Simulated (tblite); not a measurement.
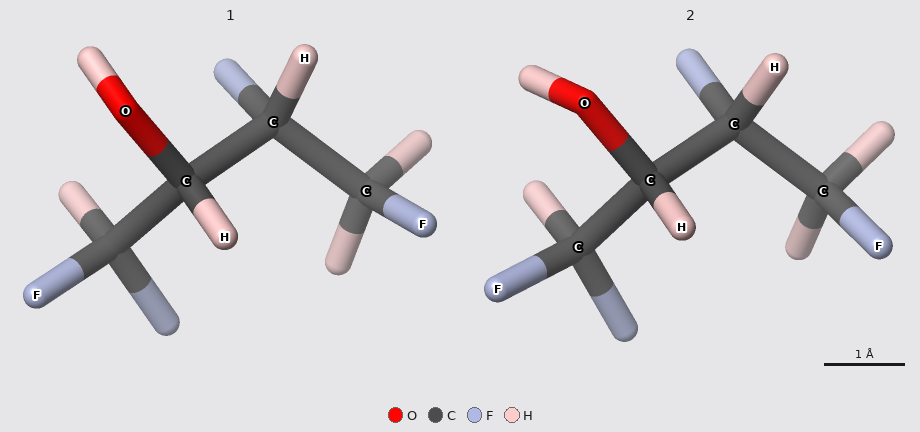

Two geometries of C4H6F4O, drawn at one scale. One is the start of a relaxation, the other its converged end. Style: stick. Shown at a tilt.

Method: tblite, GFN2-xTB geometry optimisation, gas phase. 

Which one is relaxed?

Answer. Structure 1 is the relaxed one. Over 87 geometry steps the energy falls by 0.430 eV. The atom that moves furthest after the best rigid fit is an H atom (0.46 Å). By element the largest moves are H 0.46 Å, F 0.31 Å, O 0.24 Å, C 0.11 Å. Near-neighbour distances that change, for instance: C–C 1.477 → 1.542 Å, C–F 1.404 → 1.348 Å, C–H 1.135 → 1.096 Å, C–C 1.502 → 1.542 Å. Bond angles that change, for instance: C–C–H 104.3° → 109.4°, C–C–F 113.4° → 108.7°, C–C–F 116.1° → 111.5°. Among other motions, groups turn about C–O by about 25°. The run took 0.43 s on 1 thread of Intel(R) Xeon(R) Platinum 8488C, with other jobs on the host.
